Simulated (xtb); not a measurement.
# CHBFN (SMILES N#CBF) at GFN2-xTB

Aim: the vertical singlet–triplet gap of CHBFN at GFN2-xTB, from 2 runs. 

Program for the calculation: xtb 6.7.1 later snapshot.

18 further runs of the same task are left out: 18 set aside as unsound or not needed.

## (1) Starting point

CHBFN: 5 atoms, total charge 0, spin state singlet. As SMILES, `N#CBF`. The shape is that of a GFN2-xTB optimisation.

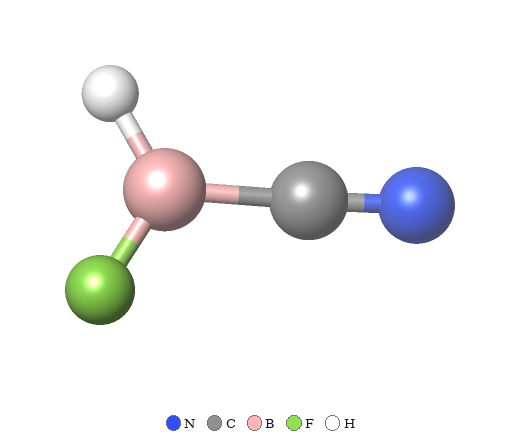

The structure, seen from a chosen angle (nitrogen blue, carbon grey, boron pink, fluorine green, hydrogen white).

## (2) Energy and gradient at GFN2-xTB

File coord:

```
$coord
      1.294613573459     -2.440524598170      2.822400453435  n
      0.576498748840     -1.105338604816      1.273335257295  c
     -0.311559146167      0.733327119922     -0.782289923811  b
     -2.316142824648      0.182396365549     -2.111296512738  f
      0.756589648516      2.630139717515     -1.202168171442  h
$end
```

Run with:

```bash
$ xtb coord --grad -c 0 > out.txt 2> xtb.err
```

Standard output:

```text
* xtb version 6.7.1
[...]
          :  # basis functions                  17          :
[...]
          :  # electrons                        20          :
[...]
          :  Hamiltonian                  GFN2-xTB          :
[...]
          :  net charge                          0          :
          :  unpaired electrons                  0          :
[...]
   *** convergence criteria satisfied after 12 iterations ***
[...]
         ::                     SUMMARY                     ::
         :::::::::::::::::::::::::::::::::::::::::::::::::::::
         :: total energy             -11.526092742331 Eh    ::
         :: gradient norm              0.000334327509 Eh/a0 ::
         :: HOMO-LUMO gap              3.159771670948 eV    ::
         ::.................................................::
         :: SCC energy               -11.671795934436 Eh    ::
         :: -> isotropic ES            0.036095510759 Eh    ::
         :: -> anisotropic ES          0.002037097452 Eh    ::
         :: -> anisotropic XC          0.014385986297 Eh    ::
         :: -> dispersion             -0.001620090884 Eh    ::
         :: repulsion energy           0.145703192105 Eh    ::
         :: add. restraining           0.000000000000 Eh    ::
         :: total charge              -0.000000000000 e     ::
         :::::::::::::::::::::::::::::::::::::::::::::::::::::
[...]
        10        2.0000           -0.4389495             -11.9444 (HOMO)
        11                         -0.3228300              -8.7847 (LUMO)
[...]
     #   Z          covCN         q      C6AA      α(0)
     1   7          0.911    -0.163    24.526     7.163
     2   6          1.814     0.039    30.173     8.876
     3   5          2.563     0.383    16.738     7.000
     4   9          0.722    -0.214    11.388     3.985
     5   1          0.938    -0.046     3.983     3.120
[...]
     #   Z sym  total        # sym  WBO       # sym  WBO       # sym  WBO
 ---------------------------------------------------------------------------
     1   7      3.022 --     2      2.896
     2   6      3.913 --     1      2.896     3      0.988
     3   5      3.211 --     4      1.189     2      0.988     5      0.954
     4   9      1.255 --     3      1.189
     5   1      0.998 --     3      0.954
 ---------------------------------------------------------------------------
[...]
molecular dipole:
                 x           y           z       tot (Debye)
 q only:        0.153       0.476      -0.203
   full:       -0.056       0.693      -0.534       2.228
molecular quadrupole (traceless):
[...]
          | TOTAL ENERGY              -11.526092742331 Eh   |
          | GRADIENT NORM               0.000334327509 Eh/α |
          | HOMO-LUMO GAP               3.159771670948 eV   |
           -------------------------------------------------
[...]
```

Standard error:

```text
normal termination of xtb
```

It took 0.022 s on 1 thread of Arm Neoverse V1, shared host.

## (3) The triplet

File .CHRG:

```
0
```

File .UHF:

```
2
```

File geom.xyz:

```xyz
5
start
N      0.68508    -1.29147     1.49355
C      0.30507    -0.58492     0.67382
B     -0.16487     0.38806    -0.41397
F     -1.22565     0.09652    -1.11725
H      0.40037     1.39181    -0.63616
```

Run with:

```bash
$ xtb geom.xyz --grad > xtb.out
```

Standard output, shortened:

```text
* xtb version 6.7.1
[...]
          :  # basis functions                  17          :
[...]
          :  # electrons                        20          :
[...]
          :  Hamiltonian                  GFN2-xTB          :
[...]
          :  net charge                          0          :
          :  unpaired electrons                  2          :
[...]
   *** convergence criteria satisfied after 13 iterations ***
[...]
         ::                     SUMMARY                     ::
         :::::::::::::::::::::::::::::::::::::::::::::::::::::
         :: total energy             -11.394460210208 Eh    ::
         :: gradient norm              0.111952824149 Eh/a0 ::
         :: HOMO-LUMO gap              1.747590570776 eV    ::
         ::.................................................::
         :: SCC energy               -11.540163402316 Eh    ::
         :: -> isotropic ES            0.033723873448 Eh    ::
         :: -> anisotropic ES          0.001901793007 Eh    ::
         :: -> anisotropic XC          0.007431800433 Eh    ::
         :: -> dispersion             -0.001553334957 Eh    ::
         :: repulsion energy           0.145703192109 Eh    ::
         :: add. restraining           0.000000000000 Eh    ::
         :: total charge              -0.000000000000 e     ::
         :::::::::::::::::::::::::::::::::::::::::::::::::::::
[...]
        11        1.0000           -0.2987138              -8.1284 (HOMO)
        12                         -0.2344910              -6.3808 (LUMO)
[...]
molecular dipole:
                 x           y           z       tot (Debye)
 q only:        0.262       0.520      -0.141
   full:        0.125       0.642      -0.343       1.877
molecular quadrupole (traceless):
[...]
          | TOTAL ENERGY              -11.394460210208 Eh   |
          | GRADIENT NORM               0.111952824149 Eh/α |
          | HOMO-LUMO GAP               1.747590570776 eV   |
           -------------------------------------------------
[...]
```

Standard error:

```text
normal termination of xtb
```

Run time: 0.022 s. Hardware: 1 thread of Arm Neoverse V1, shared host.

## (4) Outcome

At GFN2-xTB:

```
                                        quantity         value
                           singlet: total energy  -11.52609 Eh
                          singlet: dipole moment        2.23 D
                            singlet: HOMO energy     -11.94 eV
                            singlet: LUMO energy      -8.78 eV
                          singlet: HOMO–LUMO gap       3.16 eV
                      singlet: dispersion energy  -4.25 kJ/mol
               singlet: largest force on an atom    0.013 eV/Å
         singlet: mean polarisability (D4 model)    30.1 bohr³
                           triplet: total energy  -11.39446 Eh
                          triplet: dipole moment        1.88 D
            triplet: HOMO energy (partly filled)      -8.13 eV
                            triplet: LUMO energy      -6.38 eV
                      triplet: dispersion energy  -4.08 kJ/mol
               triplet: largest force on an atom    4.267 eV/Å
         triplet: mean polarisability (D4 model)    29.7 bohr³
vertical energy of the triplet above the singlet      3.582 eV
```

In words: The method runs without spin polarisation, so open shells lack the exchange term that lowers high spin: such gaps come out too high and can have the wrong sign. At this shape the triplet lies 3.58 eV (83 kcal/mol) above the singlet. Mulliken charges (singlet) run from -0.21 on F4 to +0.38 on B3.
